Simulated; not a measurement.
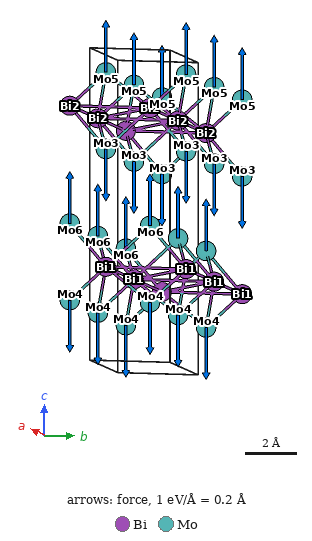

Starting geometry of crystalline BiMo₂ (built on the 2H molybdenite_194 type) (coarse preliminary run) with the computed forces as blue arrows. Style: ball-and-stick. Shown: the cell of the calculation, repeated 3 × 2 × 1 with one cell outlined, from a free direction.

Case: 2H molybdenite type (P6_3/mmc, No. 194).

Computed with an electronic-structure code, DFT PBE, scalar-relativistic, plane waves, PAW.

The input:
```yaml
crystal:
  lattice:
    - [3.2263666249, 0.0, 0.0]
    - [-1.6131833124, 2.7941154591, 0.0]
    - [0.0, 0.0, 12.5492431364]
  atoms:
    - { symbol: Bi, position: [0.3333333333, 0.6666666667, 0.25] }
    - { symbol: Bi, position: [0.6666666667, 0.3333333333, 0.75] }
    - { symbol: Mo, position: [0.3333333333, 0.6666666667, 0.6275] }
    - { symbol: Mo, position: [0.6666666667, 0.3333333333, 0.1275] }
    - { symbol: Mo, position: [0.3333333333, 0.6666666667, 0.8725] }
    - { symbol: Mo, position: [0.6666666667, 0.3333333333, 0.3725] }
basis:
  ecutwfc: 420
kpoints:
  mp_grid: { grid: [6, 6, 2] }
hamiltonian:
  xc: pbe
scf:
  occupations: { method: gaussian, width: 0.1 }
  lower_state_search: "off"
output:
  forces: true
  stress: true
  eigenvalues: true
relax:
  adjacent_minimum: "off"
  f_tol: 0.04
  max_steps: 70
  cell: { stress_tol: 0.4 }
```

Command:
```bash
dft run input.yaml --threads 1 --pin off --max-ram 2560MiB --backend cpu --events-out ev --progress --plain --runs-dir out
```

Question: Is this structure relaxed? If not, where do the atoms go?

Answer: It isn't relaxed: the largest force vector, on Mo atoms, is 10.61 eV/Å. The atoms end up moving mostly along the starting forces (cosine between the two patterns 1.00). Over 9 accepted moves (11 points after the start) the energy falls by 2534 meV per atom. Largest force component: 11 eV/Å at the start, 0.03 eV/Å at the end. Pressure: 60.63 GPa at the start and −0.02 GPa at the end. The line search rejected the trial step at point 5 of the run, counted from 0. At 1 point the geometry stayed and the basis and grid were re-selected for the new cell (energy shift of 0.5 meV per atom at most each time). The largest moves relative to the cell, 0.90 Å, are those of Mo3, Mo4, Mo5 and Mo6. Mo6 goes along +c. Bi stays in place. Cell: a = b 3.226 → 3.263 Å (+1.1 %), c 12.549 → 13.496 Å (+7.5 %). Volume +10.0 %. Some distances before and after: Mo3–Mo5 3.075 → 5.110 Å, Mo3–Mo6 3.703 → 2.496 Å, Bi1–Mo4 2.415 → 3.174 Å, Bi1–Bi1 3.226 → 3.263 Å. New near contacts form: Mo3–Mo6 (3.70 → 2.50 Å), Mo4–Mo5 (3.70 → 2.50 Å). Bond angles that change, for instance: Bi1–Mo4–Bi1 83.8° → 61.9°. The space group stays P6_3/mmc (No. 194). Cost: 72 s on 1 thread of Arm Neoverse V1 (shared host), peak memory 0.42 GiB.
